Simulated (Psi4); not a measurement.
P2H4: geometry relaxation (part 1 of 3)

The run: geometry relaxation of P2H4. Method and program: PBE0/def2-TZVPD, RKS (Psi4 1.11).

The geometry comes from this level: PBE0-D4/def2-TZVP.

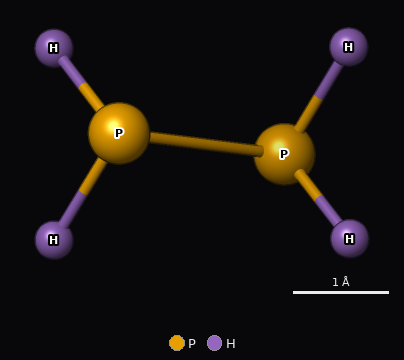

*The starting structure (ball-and-stick view, seen at a tilt).*

Bond lengths as drawn: H–P 1.42 Å and P–P 2.23 Å.

**Input file (job.dat)**
```
memory 1600 MB

molecule mol {
  P      0.365100    -1.048800    -0.082300
  P     -0.365200     1.049100     0.078100
  H     -0.497000    -1.521600     0.945000
  H     -0.572100    -1.392900    -1.094900
  H      0.502800     1.524600    -0.942900
  H      0.566400     1.389600     1.097000
  symmetry c1
}


E, wfn = opt('pbe0/def2-TZVPD', return_wfn=True)
```

Machine: 1 thread of AMD EPYC (Zen 5), 32 GiB of memory available, shared host.

Run as:
```bash
psi4 -i job.dat -o job.out -n 1
```

**Output**
```
Psi4 1.11 release

gradient() will perform analytic gradient computation.

   => Loading Basis Set <=

    Name: DEF2-TZVPD
    Role: ORBITAL
    Keyword: BASIS

         ---------------------------------------------------------
                                   SCF
                              RKS Reference
                        1 Threads,   1525 MiB Core
         ---------------------------------------------------------

  ==> Geometry <==

    Molecular point group: c1
    Full point group: C1

    Geometry (in Angstrom), charge = 0, multiplicity = 1:

       Center              X                  Y                   Z               Mass
    ------------   -----------------  -----------------  -----------------  -----------------
         P            0.365145417507    -1.048936252521    -0.080392464712    30.973761998420
         P           -0.365154582493     1.048963747479     0.080007535288    30.973761998420
         H           -0.496954582493    -1.521736252521     0.946907535288     1.007825032230
         H           -0.572054582493    -1.393036252521    -1.092992464712     1.007825032230
         H            0.502845417507     1.524463747479    -0.940992464712     1.007825032230
         H            0.566445417507     1.389463747479     1.098907535288     1.007825032230

  Running in c1 symmetry.

  Rotational constants: A =      2.15258  B =      0.19476  C =      0.19342 [cm^-1]
  Rotational constants: A =  64532.86850  B =   5838.88252  C =   5798.62070 [MHz]
  Nuclear repulsion =   88.619053933149516

  Charge       = 0
  Multiplicity = 1
  Electrons    = 34
  Nalpha       = 17
  Nbeta        = 17

  ==> Algorithm <==

  SCF Algorithm Type is DF.
  DIIS enabled.
  MOM disabled.
  Fractional occupation disabled.
  Guess Type is SAD.
  Energy threshold   = 1.00e-08
  Density threshold  = 1.00e-08
  Integral threshold = 1.00e-12

  ==> Primary Basis <==

  Basis Set: DEF2-TZVPD
    Blend: DEF2-TZVPD
    Number of shells: 50
    Number of basis functions: 122
    Number of Cartesian functions: 134
    Spherical Harmonics?: true
    Max angular momentum: 3

  ==> DFT Potential <==

   => LibXC <=

    Version 7.1.2

   => Composite Functional: PBE0 <=

    PBE0 Hyb-GGA Exchange-Correlation Functional

    Deriv               =              1
    GGA                 =           TRUE
    Meta                =          FALSE

    Exchange Hybrid     =           TRUE
    MP2 Hybrid          =          FALSE

   => Exchange Functionals <=

    0.7500   Perdew, Burke & Ernzerhof

   => Exact (HF) Exchange <=

    0.2500               HF

   => Correlation Functionals <=

    1.0000   Perdew, Burke & Ernzerhof

   => LibXC Density Thresholds  <==

    XC_HYB_GGA_XC_PBEH:  1.00E-15

   => Molecular Quadrature <=

    Radial Scheme          =       TREUTLER
    Pruning Scheme         =           NONE
    Nuclear Scheme         =       TREUTLER

    Blocking Scheme        =         OCTREE
    BS radius alpha        =              1
    Pruning alpha          =              1
    Radial Points          =             75
    Spherical Points       =            302
    Total Points           =         131197
    Total Blocks           =           1043
    Max Points             =            256
    Max Functions          =            121
    Weights Tolerance      =       1.00E-15

   => Loading Basis Set <=

    Name: (DEF2-TZVPD AUX)
    Role: JKFIT
    Keyword: DF_BASIS_SCF

  ==> Integral Setup <==

  DFHelper Memory: AOs need 0.040 GiB; user supplied 0.716 GiB.
  SCF_SUBTYPE=INCORE selected. In-core MEM_DF algorithm will be used.
  Using in-core AOs.

  ==> MemDFJK: Density-Fitted J/K Matrices <==

    J tasked:                   Yes
    K tasked:                   Yes
    wK tasked:                   No
    Memory [MiB]:               733
    Algorithm:                 Core
    Schwarz Cutoff:           1E-12
    Mask sparsity (%):       0.4972
    Fitting Condition:        1E-10

   => Auxiliary Basis Set <=

  Basis Set: (DEF2-TZVPD AUX)
    Blend: DEF2-UNIVERSAL-JKFIT
    Number of shells: 100
    Number of basis functions: 328
    Number of Cartesian functions: 390
    Spherical Harmonics?: true
    Max angular momentum: 4

  Cached 100.0% of DFT collocation blocks in 0.402 [GiB].

  Minimum eigenvalue in the overlap matrix is 8.4345265284E-04.
  Reciprocal condition number of the overlap matrix is 1.1117920289E-04.
    Using symmetric orthogonalization.

  ==> Pre-Iterations <==

  SCF Guess: Superposition of Atomic Densities via on-the-fly atomic UHF (no occupation information).

   -------------------------
    Irrep   Nso     Nmo
   -------------------------
     A        122     122
   -------------------------
    Total     122     122
   -------------------------

  ==> Iterations <==

                           Total Energy        Delta E     RMS |[F,P]|

   @DF-RKS iter SAD:  -684.52534119734230   -6.84525e+02   0.00000e+00
   @DF-RKS iter   1:  -684.78882865074456   -2.63487e-01   3.94607e-03 ADIIS/DIIS
   @DF-RKS iter   2:  -684.81449656272798   -2.56679e-02   2.74037e-03 ADIIS/DIIS
   @DF-RKS iter   3:  -684.85596749350384   -4.14709e-02   3.63956e-04 ADIIS/DIIS
   @DF-RKS iter   4:  -684.85727947353007   -1.31198e-03   3.85851e-05 DIIS
   @DF-RKS iter   5:  -684.85729341303659   -1.39395e-05   8.63764e-06 DIIS
   @DF-RKS iter   6:  -684.85729414507784   -7.32041e-07   9.28654e-07 DIIS
   @DF-RKS iter   7:  -684.85729415485048   -9.77263e-09   2.75622e-07 DIIS
   @DF-RKS iter   8:  -684.85729415554738   -6.96900e-10   3.63884e-08 DIIS
   @DF-RKS iter   9:  -684.85729415555670   -9.32232e-12   2.36011e-08 DIIS
   @DF-RKS iter  10:  -684.85729415556125   -4.54747e-12   1.06174e-09 DIIS
  Energy and wave function converged.

  ==> Post-Iterations <==

   Electrons on quadrature grid:
      Ntotal   =   34.0000151145 ; deviation = 1.511e-05

    Orbital Energies [Eh]
    ---------------------

    Doubly Occupied:

       1A    -77.215719     2A    -77.215713     3A     -6.613202
       4A     -6.613130     5A     -4.748705     6A     -4.748440
       7A     -4.748388     8A     -4.748365     9A     -4.744813
      10A     -4.744761    11A     -0.704540    12A     -0.603064
      13A     -0.425246    14A     -0.376891    15A     -0.354388
      16A     -0.340282    17A     -0.253755

    Virtual:

      18A     -0.013372    19A     -0.003787    20A      0.010658
      21A      0.022828    22A      0.048208    23A      0.070753
      24A      0.085085    25A      0.092965    26A      0.094918
      27A      0.122530    28A      0.122981    29A      0.125987
      30A      0.137239    31A      0.149648    32A      0.175638
      33A      0.189518    34A      0.202973    35A      0.218056
      36A      0.221049    37A      0.241661    38A      0.253196
      39A      0.261655    40A      0.275008    41A      0.281990
      42A      0.288093    43A      0.313031    44A      0.315456
      45A      0.347364    46A      0.347944    47A      0.366091
      48A      0.384417    49A      0.409735    50A      0.429338
      51A      0.431233    52A      0.447993    53A      0.459279
      54A      0.466399    55A      0.481457    56A      0.490467
      57A      0.552323    58A      0.556799    59A      0.580864
      60A      0.586865    61A      0.603883    62A      0.658699
      63A      0.678106    64A      0.705421    65A      0.731892
      66A      0.738258    67A      0.828781    68A      0.954946
      69A      1.192670    70A      1.210253    71A      1.220964
      72A      1.249473    73A      1.259750    74A      1.288279
      75A      1.313507    76A      1.350645    77A      1.357260
      78A      1.371118    79A      1.378140    80A      1.378603
      81A      1.399172    82A      1.414365    83A      1.420832
      84A      1.451482    85A      1.466962    86A      1.514766
      87A      1.522703    88A      1.531497    89A      1.548295
      90A      1.677838    91A      1.726685    92A      1.745462
      93A      1.799113    94A      1.818161    95A      1.830155
      96A      1.849258    97A      1.870825    98A      1.929272
      99A      1.964989   100A      2.138956   101A      2.158237
     102A      2.236600   103A      2.237694   104A      2.241595
     105A      2.242229   106A      2.510272   107A      2.602704
     108A      2.692592   109A      2.790486   110A      2.820017
     111A      2.880478   112A      2.899168   113A      2.950102
     114A      2.958568   115A      7.439163   116A      7.455136
     117A      7.502165   118A      7.521133   119A      7.610033
     120A      7.700237   121A     14.353472   122A     14.441512

    Final Occupation by Irrep:
              A
    DOCC [    17 ]
    NA   [    17 ]
    NB   [    17 ]

  @DF-RKS Final Energy:  -684.85729415556125

   => Energetics <=

    Nuclear Repulsion Energy =             88.6190539331495160
    One-Electron Energy =               -1123.0506166218724502
    Two-Electron Energy =                 385.6060745577561306
    DFT Exchange-Correlation Energy =     -36.0318060245943386
    Empirical Dispersion Energy =           0.0000000000000000
    VV10 Nonlocal Energy =                  0.0000000000000000
    Total Energy =                       -684.8572941555612488

Computation Completed

Properties will be evaluated at   0.000000,   0.000000,   0.000000 [a0]

Properties computed using the SCF density matrix

 Multipole Moments:

 ------------------------------------------------------------------------------------
     Multipole            Electronic (a.u.)      Nuclear  (a.u.)        Total (a.u.)
 ------------------------------------------------------------------------------------

 L = 1.  Multiply by 2.5417464519 to convert [e a0] to [Debye]
 Dipole X            :         -0.0002026            0.0002725            0.0000699
 Dipole Y            :          0.0007619           -0.0008175           -0.0000556
 Dipole Z            :         -0.0101947            0.0114446            0.0012499
 Magnitude           :                                                    0.0012530

 ------------------------------------------------------------------------------------

	total time  =          4 seconds =       0.07 minutes

         ------------------------------------------------------------
                                   SCF GRAD
         ------------------------------------------------------------

  ==> Geometry <==

    Molecular point group: c1
    Full point group: C1

    Geometry (in Angstrom), charge = 0, multiplicity = 1:

       Center              X                  Y                   Z               Mass
    ------------   -----------------  -----------------  -----------------  -----------------
         P            0.365145417507    -1.048936252521    -0.080392464712    30.973761998420
         P           -0.365154582493     1.048963747479     0.080007535288    30.973761998420
         H           -0.496954582493    -1.521736252521     0.946907535288     1.007825032230
         H           -0.572054582493    -1.393036252521    -1.092992464712     1.007825032230
         H            0.502845417507     1.524463747479    -0.940992464712     1.007825032230
         H            0.566445417507     1.389463747479     1.098907535288     1.007825032230

  Nuclear repulsion =   88.619053933149516

  ==> Basis Set <==

  Basis Set: DEF2-TZVPD
    Blend: DEF2-TZVPD
    Number of shells: 50
    Number of basis functions: 122
    Number of Cartesian functions: 134
    Spherical Harmonics?: true
    Max angular momentum: 3

  ==> DFJKGrad: Density-Fitted SCF Gradients <==

    Gradient:                    1
    J tasked:                  Yes
    K tasked:                  Yes
    wK tasked:                  No
    Integrals threads:           1
    Memory [MiB]:             1144
    Schwarz Cutoff:          1E-12
    Fitting Condition:       1E-10

   => Auxiliary Basis Set <=

  Basis Set: (DEF2-TZVPD AUX)
    Blend: DEF2-UNIVERSAL-JKFIT
    Number of shells: 100
    Number of basis functions: 328
    Number of Cartesian functions: 390
    Spherical Harmonics?: true
    Max angular momentum: 4

  ==> DFT Potential <==

   => LibXC <=

    Version 7.1.2

   => Composite Functional: PBE0 <=

    PBE0 Hyb-GGA Exchange-Correlation Functional

    Deriv               =              1
    GGA                 =           TRUE
    Meta                =          FALSE

    Exchange Hybrid     =           TRUE
    MP2 Hybrid          =          FALSE

   => Exchange Functionals <=

    0.7500   Perdew, Burke & Ernzerhof

   => Exact (HF) Exchange <=

    0.2500               HF

   => Correlation Functionals <=

    1.0000   Perdew, Burke & Ernzerhof

   => LibXC Density Thresholds  <==

    XC_HYB_GGA_XC_PBEH:  1.00E-15

   => Molecular Quadrature <=

    Radial Scheme          =       TREUTLER
    Pruning Scheme         =           NONE
    Nuclear Scheme         =       TREUTLER

    Blocking Scheme        =         OCTREE
    BS radius alpha        =              1
    Pruning alpha          =              1
    Radial Points          =             75
    Spherical Points       =            302
    Total Points           =         131197
    Total Blocks           =           1043
    Max Points             =            256
    Max Functions          =            121
    Weights Tolerance      =       1.00E-15

  -Total Gradient:
     Atom            X                  Y                   Z
    ------   -----------------  -----------------  -----------------
       1        0.000065982490     0.000028144483    -0.000001555118
       2       -0.000037746736    -0.000013329109    -0.000004957089
       3        0.000008971483     0.000094254775     0.000002022619
       4        0.000006050344     0.000094072163     0.000012146076
       5       -0.000020742766    -0.000101794537     0.000011201011
       6       -0.000022513131    -0.000101358308    -0.000018719344

	total time  =          0 seconds =       0.00 minutes

    			-----------------------------------------

    			 OPTKING 3.0: for geometry optimizations

    			        with contributions from

    			-----------------------------------------

	                            ===> Fragment 1 <==

	 Z (Atomic Numbers)          Masses                          Geom
	      15.000000            30.973762          0.69002484 -1.98220224 -0.15191974
	      15.000000            30.973762         -0.69004215  1.98225420  0.15119233
	       1.000000             1.007825         -0.93910806 -2.87566475  1.78939591
	       1.000000             1.007825         -1.08102649 -2.63245700 -2.06545642
	       1.000000             1.007825          0.95024012  2.88081897 -1.77821804
	       1.000000             1.007825          1.07042670  2.62570594  2.07663428

	 - Coordinate -           - BOHR/RAD -       - ANG/DEG -
	 R(1,2)           =         4.208726           2.227162
	 R(1,3)           =         2.687202           1.422006
	 R(1,4)           =         2.687206           1.422008
	 R(2,5)           =         2.687112           1.421958
	 R(2,6)           =         2.687119           1.421962
	 B(1,2,5)         =         1.633954          93.618660
	 B(1,2,6)         =         1.633174          93.573991
	 B(2,1,3)         =         1.633203          93.575648
	 B(2,1,4)         =         1.633948          93.618327
	 B(3,1,4)         =         1.605219          91.972299
	 B(5,2,6)         =         1.605304          91.977164
	 D(3,1,2,5)       =         3.135265         179.637437
	 D(3,1,2,6)       =         1.525871          87.425989
	 D(4,1,2,5)       =        -1.538611         -88.155912
	 D(4,1,2,6)       =         3.135181         179.632640

	        --- Internal Coordinate Step in ANG or DEG, aJ/ANG or AJ/DEG ---
	-------------------------------------------------------------------------------
	           Coordinate      Previous         Force          Change          New
	           ----------      --------        ------          ------        ------
	               R(1,2)       2.22716        0.00147        0.00053       2.22770
	               R(1,3)       1.42201        0.00029        0.00009       1.42210
	               R(1,4)       1.42201        0.00029        0.00009       1.42210
	               R(2,5)       1.42196        0.00045        0.00014       1.42210
	               R(2,6)       1.42196        0.00043        0.00013       1.42210
	             B(1,2,5)      93.61866        0.00002        0.08000      93.69866
	             B(1,2,6)      93.57399        0.00002        0.08127      93.65526
	             B(2,1,3)      93.57565        0.00002        0.07925      93.65490
	             B(2,1,4)      93.61833        0.00002        0.08070      93.69903
	             B(3,1,4)      91.97230       -0.00000       -0.02298      91.94931
	             B(5,2,6)      91.97716       -0.00000       -0.02724      91.94992
	           D(3,1,2,5)     179.63744       -0.00000        0.06476     179.70220
	           D(3,1,2,6)      87.42599        0.00000        0.08147      87.50746
	           D(4,1,2,5)     -88.15591       -0.00000        0.05225     -88.10367
	           D(4,1,2,6)     179.63264        0.00000        0.06895     179.70159
	-------------------------------------------------------------------------------

	                                 ==> Convergence Check <==

	Measures of convergence in internal coordinates in au.

	Criteria marked as inactive (o), active & met (*), and active & unmet ( ).

	----------------------------------------------------------------------------------------------~
	   Step    Total Energy     Delta E     Max Force     RMS Force      Max Disp      RMS Disp   ~
	----------------------------------------------------------------------------------------------~
	  Convergence Criteria     1.00e-06 *    3.00e-04 *             o    1.20e-03 *             o~
	----------------------------------------------------------------------------------------------~
	     1    -684.85729416   -6.85e+02      2.28e-04 *    1.29e-04 o    1.42e-03      1.00e-03 o  ~
	----------------------------------------------------------------------------------------------

Next Geometry in Ang
	Fragment 1 (Ang)
```

Timing: the Psi4 run behind this (6 atoms in its input) took 9 s of wall time on one thread of AMD EPYC 9R45 (Zen 5). The machine was shared with other jobs.
